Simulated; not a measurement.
# Metal on semiconductor: Si/ZnS/CoSi2, part 6 of 6

Wanted: barrier heights, local density of states and T(E) for Si/ZnS/CoSi2. The semiconductor is Si diamond(111), undoped, with its far face capped by hydrogen, and the metal is CoSi2 fluorite(111) turned by 180 degrees (type B), with ZnS wurtzite(0001) between them (whole bilayers). After relaxation the nearest pair at the metal is Si–Zn at 2.43 Å, along the normal. The common net has a side of 3.85 Å, which strains the semiconductor by -0.5 %, the layer between by +0.0 % and the metal by +1.6 %, against typed lattice constants near PBE's. The first steps treat the bulk crystals alone.

PBE DFT, plane waves, PAW files (the session's first sound run).

So far. Step 6 (The contact's transmission, atomic planes in the …): The semiconductor's channels close between -0.45 and +0.15 eV. In the worse lead the potential repeats within 40 meV, which the program flags as too much for a lead, so the lead is short or a field runs through it. Step 7 (T(E) from the semiconductor into the metal, atomic …): The semiconductor's channels close between -0.45 and +0.15 eV.

### Step 9. The first cell with another functional, cutoff 500 eV

This step: r2SCAN DFT, plane waves, PAW files; ballistic transmission by layer matching between semi-infinite leads.

System of this step: Si/ZnS/CoSi2. The cell holds 52 atoms: 38 Si, 2 S, 2 Zn, 9 Co and 1 H. Its edges and angles: a = 3.850 Å, b = 3.850 Å, c = 93.179 Å, α = 90.0°, β = 90.0°, γ = 120.0°. Regions: left electrode, 20 atoms (20 Si); barrier, 4 atoms (2 S and 2 Zn); right electrode, 27 atoms (18 Si and 9 Co). Vacuum lies along c.

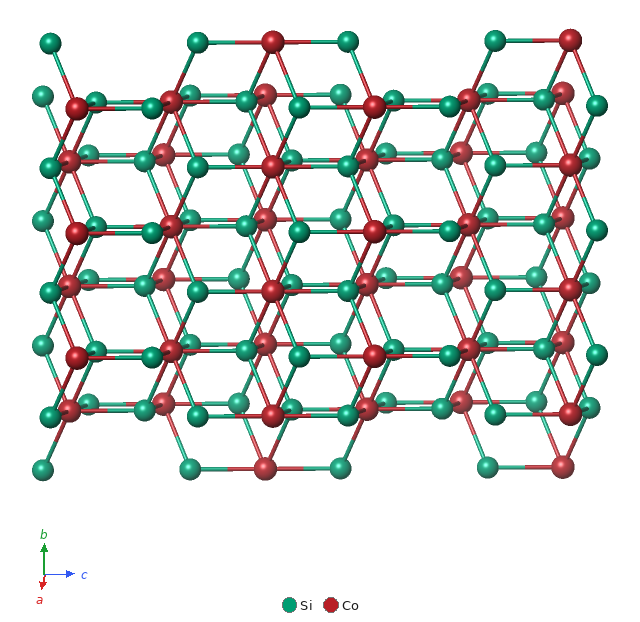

The cell of this step (silicon teal, sulfur orange, zinc purple, cobalt red, hydrogen green). Drawn is a stretch of 17 Å of the 65 Å that the atoms span along c, seen along the normal of the bc plane, with neighbouring cells across it.

r2SCAN opens the gap somewhat, so the first cell is run again with it to see how the barriers share the change.

input.yaml reads:

```yaml
crystal:
  lattice:
    - [3.85, 0.0, 0.0]
    - [-1.925, 3.3341978046, 0.0]
    - [0.0, 0.0, 93.178940347]
  atoms:
    - { symbol: Si, position: [0.66666667, 0.33333333, 0.1663466009] }
    - { symbol: Si, position: [0.0, 0.0, 0.1748920598] }
    - { symbol: Si, position: [0.0, 0.0, 0.2003018335] }
    - { symbol: Si, position: [0.33333333, 0.66666667, 0.2088472925] }
    - { symbol: Si, position: [0.33333333, 0.66666667, 0.2342570662] }
    - { symbol: Si, position: [0.66666667, 0.33333333, 0.2428025251] }
    - { symbol: Si, position: [0.66666667, 0.33333333, 0.2682122988] }
    - { symbol: Si, position: [0.0, 0.0, 0.2767577578] }
    - { symbol: Si, position: [0.0, 0.0, 0.3021675314] }
    - { symbol: Si, position: [0.33333333, 0.66666667, 0.3107129904] }
    - { symbol: Si, position: [0.33333333, 0.66666667, 0.3361227641] }
    - { symbol: Si, position: [0.66666667, 0.33333333, 0.3446682231] }
    - { symbol: Si, position: [0.66666667, 0.33333333, 0.3700779967] }
    - { symbol: Si, position: [0.0, 0.0, 0.3786234557] }
    - { symbol: Si, position: [0.0, 0.0, 0.4040332294] }
    - { symbol: Si, position: [0.33333333, 0.66666667, 0.4125786883] }
    - { symbol: Si, position: [0.33333333, 0.66666667, 0.437988462] }
    - { symbol: Si, position: [0.66666667, 0.33333333, 0.446533921] }
    - { symbol: Si, position: [0.66666667, 0.33333333, 0.4718538137] }
    - { symbol: Si, position: [0.0, 0.0, 0.4794687135] }
    - { symbol: S, position: [0.0, 0.0, 0.5035743683] }
    - { symbol: Zn, position: [0.33333333, 0.66666667, 0.5130602383] }
    - { symbol: S, position: [0.33333333, 0.66666667, 0.5373511678] }
    - { symbol: Zn, position: [0.0, 0.0, 0.5471897128] }
    - { symbol: Si, position: [0.0, 0.0, 0.5732447041] }
    - { symbol: Co, position: [0.66666667, 0.33333333, 0.579630087] }
    - { symbol: Si, position: [0.33333333, 0.66666667, 0.5869686197] }
    - { symbol: Si, position: [0.66666667, 0.33333333, 0.6038963291] }
    - { symbol: Co, position: [0.33333333, 0.66666667, 0.6118564018] }
    - { symbol: Si, position: [0.0, 0.0, 0.6198164744] }
    - { symbol: Si, position: [0.33333333, 0.66666667, 0.6367441838] }
    - { symbol: Co, position: [0.0, 0.0, 0.6447042565] }
    - { symbol: Si, position: [0.66666667, 0.33333333, 0.6526643291] }
    - { symbol: Si, position: [0.0, 0.0, 0.6695920385] }
    - { symbol: Co, position: [0.66666667, 0.33333333, 0.6775521112] }
    - { symbol: Si, position: [0.33333333, 0.66666667, 0.6855121838] }
    - { symbol: Si, position: [0.66666667, 0.33333333, 0.7024398932] }
    - { symbol: Co, position: [0.33333333, 0.66666667, 0.7103999659] }
    - { symbol: Si, position: [0.0, 0.0, 0.7183600385] }
    - { symbol: Si, position: [0.33333333, 0.66666667, 0.7352877479] }
    - { symbol: Co, position: [0.0, 0.0, 0.7432478206] }
    - { symbol: Si, position: [0.66666667, 0.33333333, 0.7512078932] }
    - { symbol: Si, position: [0.0, 0.0, 0.7681356026] }
    - { symbol: Co, position: [0.66666667, 0.33333333, 0.7760956752] }
    - { symbol: Si, position: [0.33333333, 0.66666667, 0.7840557479] }
    - { symbol: Si, position: [0.66666667, 0.33333333, 0.8009834573] }
    - { symbol: Co, position: [0.33333333, 0.66666667, 0.8089435299] }
    - { symbol: Si, position: [0.0, 0.0, 0.8169036026] }
    - { symbol: Si, position: [0.33333333, 0.66666667, 0.833831312] }
    - { symbol: Co, position: [0.0, 0.0, 0.8417913846] }
    - { symbol: Si, position: [0.66666667, 0.33333333, 0.8497514573] }
    - { symbol: H, position: [0.66666667, 0.33333333, 0.1502485427] }
kpoints:
  mp_grid: { grid: [8, 8, 1] }
scf:
  occupations: { method: fermi_dirac, width: 0.1 }
  max_iter: 150
hamiltonian:
  xc: r2scan
efield:
  axis: 3
  dipole_correction: true
output:
  transmission:
    kmesh: [12, 12]
    e_range: [-2.5, 2.5]
    de: 0.05
    leads: [[8, 10], [37, 40]]
  dos: { projected: true, e_range: [-6, 5], de: 0.05 }
  write_potential: true
  write_density: true
  volumetric_format: npy
```

Launch:

```
$ dft run input.yaml --threads 8 --pin off --max-ram 24576MiB --backend cpu --events-out ev --progress --plain --runs-dir out
```

Numbers of over 12 decimals in the logs are rounded to 6 here.

The log of the run:

```text
[...]
Crystal: 52 atoms, lattice volume = 1196.107 Å³
Basis set: ecut = 500 eV, 29853 PW (Γ), exchange–correlation on 120×120×2880 points (64 copies of the dense FFT grid, shifted against one another)
Bands: 223, of which v1, the nominal top of the filled ones, is band 171 counted from 1 (170 counted from 0)
Symmetry: 6 space group operations
[...]
k-points: 10 of 64 (time reversal used)
[...]
SCF iter   1: F=—  HF=-78958.262878 eV  |F-HF|=—  |Δ(HF+E_count)|=         —  Δρ=1.31e-2  dr2=2.50e1  dr2_τ=6.85e-1  ethr=1.77e-3  p=-0.063 e·Å  D=-9.49e-3 V/Å  ΔV_dip=0.88 eV  dr2_dipole=1.37e1  V_vac-E_F(+/−)=4.76/3.88 eV  ⟨swp⟩=8.7  Hψ=12084  notcnv=0  defer=125
[...]
SCF iter  17: F=-78958.819253 eV  HF=-78958.819253 eV  |F-HF|=7.75e-8  |Δ(HF+E_count)|=   8.37e-9  Δρ=1.31e-6  dr2=9.70e-8  dr2_τ=1.53e-9  ethr=2.92e-11  p=-0.067 e·Å  D=-1.01e-2 V/Å  ΔV_dip=0.94 eV  dr2_dipole=5.46e-12  V_vac-E_F(+/−)=5.11/4.17 eV  ⟨swp⟩=18.4  Hψ=12519  notcnv=0
SCF 1 converged in 17 iterations: F = -78958.819253 eV  dr2 = 9.70e-8
[...]
transmission: 118 of 1140 steps passed
transmission: 238 of 1140 steps passed
[...]
transmission: 1140 of 1140 steps passed
[...]
SCF converged after 17 iterations
Free energy (F): -78958.819253 eV
[...]
Internal energy: -78958.433652 eV  (E = F + TS)
E sigma→0 (E₀):  -78958.626452 eV
Entropy (-TS):   -0.385601 eV (-7.415 meV/atom)
Fermi energy:    5.109484 eV
Dipole field:    D = -0.010101 V/Å  (p = -0.066767 e·Å, saw-weighted, corrected)
Work function:   Φ+ = 5.1142 eV   Φ− = 4.1730 eV
[...]
--- Band table (eV; the first three rows and the last of 10) ---
  k-point 0: bands = [... 167 lower, 6.3693, 6.4049, 6.4049, 6.4258, 6.4896, 6.5919, 6.7113, 6.7987, ... 48 higher]
  k-point 1: bands = [... 167 lower, 5.9372, 6.1365, 6.2444, 6.3171, 6.5696, 6.6270, 6.6792, 6.7585, ... 48 higher]
  k-point 2: bands = [... 167 lower, 5.0372, 5.0918, 5.3622, 5.4176, 5.6961, 5.7401, 5.8496, 6.0042, ... 48 higher]
  k-point 9: bands = [... 167 lower, 4.3146, 4.4328, 4.5201, 4.5777, 4.5956, 4.6221, 4.6425, 5.1787, ... 48 higher]
--- Transmission ---
  basis      : 127 plane waves across, 60 finite elements along
  points     : 19, standing for a mesh of 12 x 12
[...]
channels       : 0.000000e0 a spin
[...]
slowest decay  : 0.0935 /Å at (0.4167, 0.0000)
[...]
channels       : 1.270833e0 a spin
[...]
slowest decay  : 0.1159 /Å at (0.4167, 0.0833)
  junction   : crystal 0 to crystal 1, 29.74 to 64.66 Å
    transmission   : 0.000000e0 a spin
[...]
```

Wall time 5.6 min (8 threads of Arm Neoverse V2, shared host); peak memory 14 GiB; 42 min of CPU time.

This step gave:

```
free energy                      : -78958.8193 eV
Fermi energy                     : 5.109 eV
step of the lead's Hamiltonian   : 40.1 meV
potential step in the upper lead : 10.4 meV
work function, upper face        : 5.114 eV
work function, lower face        : 4.173 eV
dipole moment                    : -0.06677 e·Å
dipole field                     : -0.01010 V/Å
```

One spin. Table of transmission, zone mean by energy, zero at the Fermi level:

```
energy (eV)  transmission, zone mean
    -2.5000                   0.0711
    -2.2500                   0.0131
    -2.0000                   0.0178
    -1.7500                  0.00492
    -1.5000                  0.00481
    -1.2500                   7.1e-4
    -1.0000                   4.6e-4
    -0.7500                   8.1e-5
    -0.5000                        0
    -0.2500                        0
     0.0000                        0
     0.2500                        0
     0.5000                  0.00205
     0.7500                  0.00144
     1.0000                  0.00268
     1.2500                   0.0205
     1.4000                   0.0508
     1.5000                   0.0177
     1.6000                   0.0622
     1.7500                   0.0542
     2.0000                    0.157
     2.2500                    0.206
     2.5000                    0.293
```

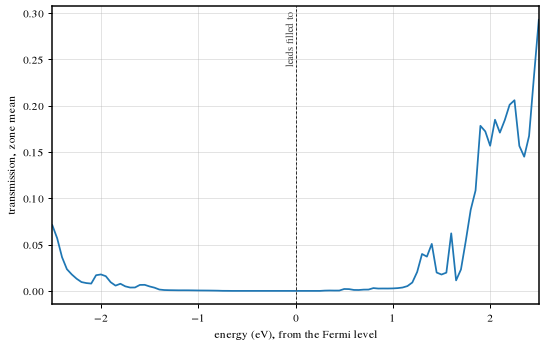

Transmission, zone mean against energy.

One spin. Open channels, zone mean against energy, zero at the Fermi level:

```
energy (eV)  lower lead  upper lead
     -2.500        1.59        1.15
     -2.000        1.13        1.53
     -1.500       0.646        1.53
     -1.000       0.188        1.47
     -0.500           0        1.79
      0.000           0        1.27
      0.500       0.292       0.979
      1.000       0.833       0.611
      1.500        1.40       0.389
      2.000        2.15       0.799
      2.500        1.83        1.67
```

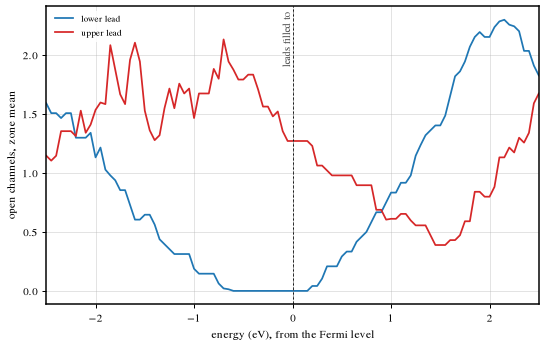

Open channels, zone mean, plotted against energy.

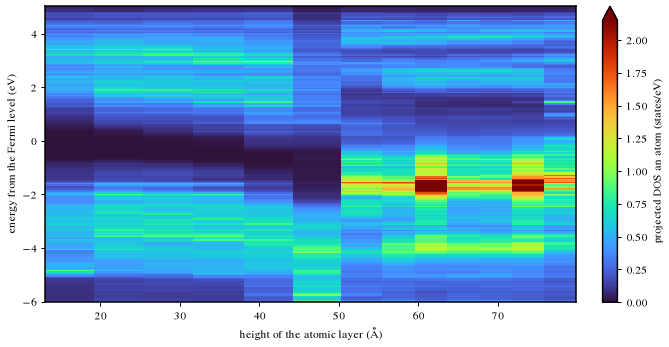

Projected DOS an atom over height of the atomic layer and energy from the Fermi level. Layers: H Si Si Si Si Si Si Si Si Si Si Si Si Si Si Si Si Si Si Si Si S Zn S Zn Si Co Si Si Co Si Si Co Si Si Co Si Si Co Si Si Co Si Si Co Si Si Co Si Si Co Si; projections on atoms miss part of the total, and the computed bands can run out at the top of the range; a column is the mean of 4 neighbouring layers, the last of those left over.

The semiconductor's channels close between -0.65 and +0.20 eV. In the worse lead the potential repeats within 40 meV, which the program flags as too much for a lead, so the lead is short or a field runs through it.

### Step 10. Results

```json
{
  "valence edge of the semiconductor lead against the Fermi level, 4 planes": "-0.45 eV",
  "conduction edge of the semiconductor lead against the Fermi level, 4 planes": "+0.15 eV",
  "valence edge of the semiconductor lead against the Fermi level, 8 planes": "-0.45 eV",
  "conduction edge of the semiconductor lead against the Fermi level, 8 planes": "+0.15 eV",
  "valence edge of the semiconductor lead against the Fermi level, 12 planes": "-0.45 eV",
  "conduction edge of the semiconductor lead against the Fermi level, 12 planes": "+0.15 eV",
  "valence edge of the semiconductor lead against the Fermi level, r2SCAN": "-0.65 eV",
  "conduction edge of the semiconductor lead against the Fermi level, r2SCAN": "+0.20 eV"
}
```

What this shows: The metal's Fermi level lies in the gap of the semiconductor, 0.15 eV under the first conduction channel and 0.45 eV over the last valence one, as read in the lead, away from the contact; bands can bend on the way there. The edges are read from the typed mesh and energy grid, to 0.05 eV at best; the semiconductor's potential still steps by 38 meV a period, so they depend on where the lead is cut. Adding 8 atomic planes to the layer under the metal moves the conduction edge by +0.00 eV, about one grid step or less. r2SCAN moves the edges to -0.65 and +0.20 eV, 0.85 eV apart on the grid against 0.60 eV. The semiconductor is undoped and only a few nanometres thick, with its far face capped by hydrogen. A semilocal functional narrows gaps, and the two barriers add up to the gap, so their sum is too small. No spin-orbit coupling, phonons, disorder or image charges enter; the interfaces are ordered, one cell wide and lattice-matched by strain. Semilocal gaps are too small, which can bring a band edge of the barrier nearer to the Fermi level than it is.

[Logs are printed without paths, hosts, clocks, repeated set-up lines and the standing remarks that a program may print on its own settings, such as how far it seeks lower states.]

[Hosts, paths, dates, database ids (printed as entryN), source tags and the programs' standing remarks are cut or masked in the printed files.]
